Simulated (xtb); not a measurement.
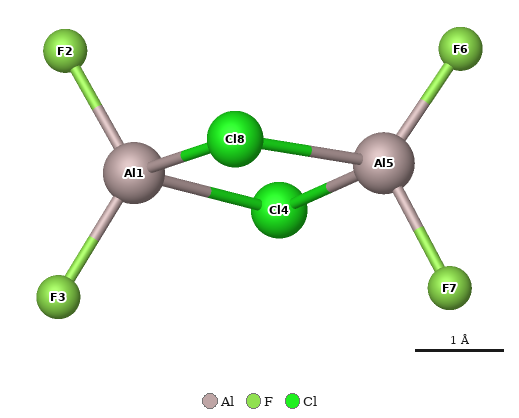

**Figure 1.** The input geometry (ball-and-stick view, seen at a tilt; atoms are numbered from 1 in the order of the input). Sticks mark near contacts. Bond lengths as drawn: Al–Cl 2.01 to 2.22 Å and Al–F 1.61 to 1.67 Å.

# Run report: Al2Cl2F4, geometry relaxation (part 1 of 3)

- system: Al2Cl2F4
- method: GFN1-xTB (xtb 6.7.1)

**Input (struc.xyz)**
```
8
Al2Cl2F4
Al     1.10551     0.53175    -0.69657
F      1.28700     2.18271    -0.80770
F      2.30538    -0.46894    -1.26637
Cl     0.75704    -0.03169     1.41811
Al    -1.22247    -0.46785     0.64596
F     -2.29933     0.47941     1.37090
F     -1.35999    -2.12975     0.75395
Cl    -0.71549     0.01392    -1.37895
```

Hardware: 1 thread of Intel Xeon @ 2.70GHz, 189 GiB of memory available, shared host.

Launch command:
```bash
xtb struc.xyz --opt lax --gfn 1 --parallel 1 | tee out.txt
```

**Output**
```
* xtb version 6.7.1
   ID    Z sym.   atoms
    1   13 Al     1, 5
    2    9 F      2, 3, 6, 7
    3   17 Cl     4, 8

           -------------------------------------------------
          |                Calculation Setup                |
           -------------------------------------------------

          program call               : xtb struc.xyz --opt lax --gfn 1 --parallel 1
          coordinate file            : struc.xyz
          omp threads                :                     1

           -------------------------------------------------
          |                 G F N 1 - x T B                 |
           -------------------------------------------------

      * Hamiltonian:
        H0-scaling (s, p, d)           1.850000    2.250000    2.000000
        zeta-weighting                 0.000000
      * Dispersion:
        s8                             2.400000
        a1                             0.630000
        a2                             5.000000
        s9                             0.000000
      * Repulsion:
        kExp                           1.500000
        rExp                           1.000000
      * Coulomb:
        alpha                          2.000000
        third order                    atomic
        anisotropic                    false
      * Halogen bond correction:
        rad-scale                      1.300000
        damping                        0.440000

          ...................................................
          :                      SETUP                      :
          :.................................................:
          :  # basis functions                  56          :
          :  # atomic orbitals                  52          :
          :  # shells                           20          :
          :  # electrons                        48          :
          :  # halogen bonds                     0          :
          :  max. iterations                   250          :
          :  Hamiltonian                  GFN1-xTB          :
          :  restarted?                      false          :
          :  GBSA solvation                  false          :
          :  PC potential                    false          :
          :  electronic temp.          300.0000000     K    :
          :  accuracy                    1.0000000          :
          :  -> integral cutoff          0.2500000E+02      :
          :  -> integral neglect         0.1000000E-07      :
          :  -> SCF convergence          0.1000000E-05 Eh   :
          :  -> wf. convergence          0.2000000E-04 e    :
          :  Broyden damping             0.4000000          :
          :  net charge                          0          :
          :  unpaired electrons                  0          :
          ...................................................

 iter      E             dE          RMSdq      gap      omega  full diag
   1    -32.1340788 -0.321341E+02  0.716E+00    5.38       0.0  T
   2    -32.1662906 -0.322118E-01  0.397E+00    5.37       1.0  T
   3    -32.1665620 -0.271388E-03  0.890E-01    5.64       1.0  T
   4    -32.1672568 -0.694810E-03  0.102E-01    5.53       1.0  T
   5    -32.1673223 -0.655413E-04  0.194E-02    5.52       1.8  T
   6    -32.1673273 -0.504067E-05  0.395E-03    5.51       8.9  T
   7    -32.1673274 -0.212685E-07  0.202E-03    5.51      17.5  T
   8    -32.1673274 -0.100852E-07  0.823E-04    5.51      42.9  T
   9    -32.1673274 -0.688454E-08  0.515E-05    5.51     686.4  T
  10    -32.1673274 -0.259774E-10  0.289E-06    5.51   12235.6  T

   *** convergence criteria satisfied after 10 iterations ***

         #    Occupation            Energy/Eh            Energy/eV
      -------------------------------------------------------------
         1        2.0000           -1.0111787             -27.5156
       ...           ...                  ...                  ...
        18        2.0000           -0.5211758             -14.1819
        19        2.0000           -0.5167393             -14.0612
        20        2.0000           -0.5158526             -14.0371
        21        2.0000           -0.5132070             -13.9651
        22        2.0000           -0.5109493             -13.9036
        23        2.0000           -0.5075733             -13.8118
        24        2.0000           -0.4999785             -13.6051 (HOMO)
        25                         -0.2974176              -8.0931 (LUMO)
        26                         -0.2813149              -7.6550
        27                         -0.1310468              -3.5660
        28                         -0.1284533              -3.4954
        29                         -0.1275417              -3.4706
       ...                                ...                  ...
        52                          1.2909885              35.1296
      -------------------------------------------------------------
                  HL-Gap            0.2025609 Eh            5.5120 eV
             Fermi-level           -0.3986981 Eh          -10.8491 eV

 SCC (total)                   0 d,  0 h,  0 min,  0.016 sec
 SCC setup                      ...        0 min,  0.000 sec (  0.620%)
 Dispersion                     ...        0 min,  0.000 sec (  0.213%)
 classical contributions        ...        0 min,  0.000 sec (  0.087%)
 integral evaluation            ...        0 min,  0.004 sec ( 25.307%)
 iterations                     ...        0 min,  0.005 sec ( 29.700%)
 molecular gradient             ...        0 min,  0.007 sec ( 42.957%)
 printout                       ...        0 min,  0.000 sec (  1.054%)

         :::::::::::::::::::::::::::::::::::::::::::::::::::::
         ::                     SUMMARY                     ::
         :::::::::::::::::::::::::::::::::::::::::::::::::::::
         :: total energy             -32.107514118727 Eh    ::
         :: gradient norm              0.077260797012 Eh/a0 ::
         :: HOMO-LUMO gap              5.511961909687 eV    ::
         ::.................................................::
         :: SCC energy               -32.167327386892 Eh    ::
         :: -> electrostatic           0.113722729470 Eh    ::
         :: repulsion energy           0.063559953071 Eh    ::
         :: dispersion energy         -0.003746684906 Eh    ::
         :: halogen bond corr.         0.000000000000 Eh    ::
         :: add. restraining           0.000000000000 Eh    ::
         :: total charge               0.000000000000 e     ::
         :::::::::::::::::::::::::::::::::::::::::::::::::::::

      -----------------------------------------------------------
     |                   =====================                   |
     |                        A N C O P T                        |
     |                   =====================                   |
     |               Approximate Normal Coordinate               |
     |                Rational Function Optimizer                |
      -----------------------------------------------------------
      -----------------------------------------------------------
     |                   =====================                   |
     |                        A N C O P T                        |
     |                   =====================                   |
     |               Approximate Normal Coordinate               |
     |                Rational Function Optimizer                |
      -----------------------------------------------------------

          ...................................................
          :                      SETUP                      :
          :.................................................:
          :   optimization level               lax          :
          :   max. optcycles                   200          :
          :   ANC micro-cycles                  20          :
          :   degrees of freedom                18          :
          :.................................................:
          :   RF solver                   davidson          :
          :   write xtbopt.log                true          :
          :   linear?                        false          :
          :   energy convergence         0.2000000E-04 Eh   :
          :   grad. convergence          0.2500000E-02 Eh/α :
          :   maxmium RF displ.          1.0000000          :
          :   Hlow (freq-cutoff)         0.1000000E-01      :
          :   Hmax (freq-cutoff)         5.0000000          :
          :   S6 in model hess.         20.0000000          :
          ...................................................

generating ANC from exact Hessian ...
Using Lindh-Hessian (1995)
 Shifting diagonal of input Hessian by    1.0105858629341926E-002
 Lowest  eigenvalues of input Hessian
    0.000000    0.000000    0.000000    0.010000    0.000000    0.000000
    0.000000    0.012803    0.016793    0.023756    0.026850    0.029489
    0.036047    0.046042    0.100316    0.106325    0.180820    0.221101
 Highest eigenvalues
    0.239555    0.351234    1.077353    1.117456    1.625286    1.802107

........................................................................
.............................. CYCLE    1 ..............................
........................................................................

 iter      E             dE          RMSdq      gap      omega  full diag
   1    -32.1673274 -0.321673E+02  0.705E-07    5.51       0.0  T
   2    -32.1673274 -0.426326E-13  0.326E-07    5.51  100000.0  T
   3    -32.1673274 -0.497380E-13  0.185E-07    5.51  100000.0  T
     SCC iter.                  ...        0 min,  0.002 sec
     gradient                   ...        0 min,  0.007 sec
 * total energy  :   -32.1075141 Eh     change       -0.1207923E-12 Eh
   gradient norm :     0.0772608 Eh/α   predicted     0.0000000E+00 (-100.00%)
   displ. norm   :     0.3173424 α      lambda       -0.1646935E-01
   maximum displ.:     0.1522218 α      in ANC's #14, #9, #10, ...

........................................................................
.............................. CYCLE    2 ..............................
........................................................................

 iter      E             dE          RMSdq      gap      omega  full diag
   1    -32.1638158 -0.321638E+02  0.244E-01    5.46       0.0  T
   2    -32.1641149 -0.299087E-03  0.664E-02    5.47       1.0  T
   3    -32.1641247 -0.986349E-05  0.312E-02    5.46       1.1  T
   4    -32.1641263 -0.157730E-05  0.164E-02    5.47       2.2  T
   5    -32.1641265 -0.135692E-06  0.211E-03    5.47      16.7  T
   6    -32.1641265 -0.648888E-07  0.156E-04    5.47     226.4  T
   7    -32.1641265 -0.176534E-09  0.629E-05    5.47     561.7  T
     SCC iter.                  ...        0 min,  0.004 sec
     gradient                   ...        0 min,  0.008 sec
 * total energy  :   -32.1161157 Eh     change       -0.8601622E-02 Eh
   gradient norm :     0.0268926 Eh/α   predicted    -0.9063960E-02 (   5.38%)
   displ. norm   :     0.2368156 α      lambda       -0.2033216E-02
   maximum displ.:     0.1992795 α      in ANC's #2, #3, #6, ...

........................................................................
.............................. CYCLE    3 ..............................
........................................................................

 iter      E             dE          RMSdq      gap      omega  full diag
   1    -32.1658945 -0.321659E+02  0.104E-01    5.44       0.0  T
   2    -32.1659571 -0.626189E-04  0.251E-02    5.43       1.4  T
   3    -32.1659591 -0.193064E-05  0.734E-03    5.43       4.8  T
   4    -32.1659594 -0.344542E-06  0.346E-03    5.43      10.2  T
   5    -32.1659594 -0.171956E-07  0.112E-03    5.43      31.5  T
   6    -32.1659594 -0.162092E-08  0.987E-05    5.43     358.3  T
   7    -32.1659594 -0.729088E-10  0.209E-05    5.43    1691.6  T
     SCC iter.                  ...        0 min,  0.003 sec
     gradient                   ...        0 min,  0.009 sec
 * total energy  :   -32.1173915 Eh     change       -0.1275726E-02 Eh
   gradient norm :     0.0156651 Eh/α   predicted    -0.1073624E-02 ( -15.84%)
   displ. norm   :     0.1131093 α      lambda       -0.7780292E-03
   maximum displ.:     0.0553009 α      in ANC's #3, #9, #11, ...

........................................................................
.............................. CYCLE    4 ..............................
........................................................................

 iter      E             dE          RMSdq      gap      omega  full diag
   1    -32.1674430 -0.321674E+02  0.394E-02    5.47       0.0  T
   2    -32.1674599 -0.168599E-04  0.128E-02    5.47       2.8  T
   3    -32.1674604 -0.492955E-06  0.675E-03    5.47       5.2  T
   4    -32.1674605 -0.121641E-06  0.357E-03    5.47       9.9  T
   5    -32.1674605 -0.138435E-07  0.449E-04    5.47      78.8  T
   6    -32.1674605 -0.594476E-09  0.445E-05    5.47     795.4  T
   7    -32.1674605 -0.180194E-10  0.657E-06    5.47    5382.3  T
     SCC iter.                  ...        0 min,  0.003 sec
     gradient                   ...        0 min,  0.007 sec
 * total energy  :   -32.1179131 Eh     change       -0.5215893E-03 Eh
   gradient norm :     0.0074335 Eh/α   predicted    -0.3939917E-03 ( -24.46%)
   displ. norm   :     0.0692893 α      lambda       -0.2776503E-03
   maximum displ.:     0.0331474 α      in ANC's #9, #13, #2, ...

........................................................................
.............................. CYCLE    5 ..............................
........................................................................

 iter      E             dE          RMSdq      gap      omega  full diag
   1    -32.1686783 -0.321687E+02  0.236E-02    5.51       0.0  T
   2    -32.1686828 -0.459523E-05  0.102E-02    5.51       3.5  T
   3    -32.1686830 -0.174237E-06  0.542E-03    5.51       6.5  T
   4    -32.1686831 -0.674363E-07  0.238E-03    5.51      14.8  T
   5    -32.1686831 -0.834851E-08  0.223E-04    5.51     158.4  T
   6    -32.1686831 -0.177586E-09  0.221E-05    5.51    1599.7  T
   7    -32.1686831 -0.449774E-11  0.234E-06    5.51   15138.2  T
     SCC iter.                  ...        0 min,  0.003 sec
     gradient                   ...        0 min,  0.008 sec
 * total energy  :   -32.1180884 Eh     change       -0.1753096E-03 Eh
   gradient norm :     0.0033173 Eh/α   predicted    -0.1394924E-03 ( -20.43%)
   displ. norm   :     0.0323508 α      lambda       -0.6243814E-04
   maximum displ.:     0.0148393 α      in ANC's #10, #2, #13, ...

........................................................................
.............................. CYCLE    6 ..............................
........................................................................

 iter      E             dE          RMSdq      gap      omega  full diag
   1    -32.1691923 -0.321692E+02  0.171E-02    5.53       0.0  T
   2    -32.1691933 -0.104734E-05  0.551E-03    5.53       6.4  T
   3    -32.1691934 -0.398208E-07  0.216E-03    5.53      16.3  T
   4    -32.1691934  0.110398E-08  0.716E-04    5.53      49.4  T
   5    -32.1691934 -0.270586E-08  0.784E-05    5.53     451.0  T
   6    -32.1691934 -0.561258E-10  0.262E-06    5.53   13478.6  T
     SCC iter.                  ...        0 min,  0.003 sec
     gradient                   ...        0 min,  0.008 sec
 * total energy  :   -32.1181295 Eh     change       -0.4113407E-04 Eh
   gradient norm :     0.0021653 Eh/α   predicted    -0.3125024E-04 ( -24.03%)
   displ. norm   :     0.0224495 α      lambda       -0.2195079E-04
   maximum displ.:     0.0101378 α      in ANC's #10, #3, #2, ...

........................................................................
.............................. CYCLE    7 ..............................
........................................................................

 iter      E             dE          RMSdq      gap      omega  full diag
   1    -32.1693148 -0.321693E+02  0.101E-02    5.53       0.0  T
   2    -32.1693153 -0.508535E-06  0.297E-03    5.54      11.9  T
   3    -32.1693153 -0.180220E-07  0.111E-03    5.54      31.7  T
   4    -32.1693153 -0.259510E-08  0.649E-04    5.54      54.5  T
   5    -32.1693153 -0.907413E-09  0.598E-05    5.54     591.0  T
   6    -32.1693153 -0.185523E-10  0.547E-06    5.54    6462.0  T
     SCC iter.                  ...        0 min,  0.003 sec
     gradient                   ...        0 min,  0.007 sec
 * total energy  :   -32.1181438 Eh     change       -0.1425330E-04 Eh
   gradient norm :     0.0012211 Eh/α   predicted    -0.1098124E-04 ( -22.96%)
   displ. norm   :     0.0194277 α      lambda       -0.6683061E-05
   maximum displ.:     0.0085573 α      in ANC's #3, #2, #10, ...

   *** GEOMETRY OPTIMIZATION CONVERGED AFTER 7 ITERATIONS ***
```

Cost: the xtb run behind this (8 atoms in its input) took 0.17 s of wall time on one thread of Intel Xeon at 2.7 GHz. The machine was shared, so the time is rough.
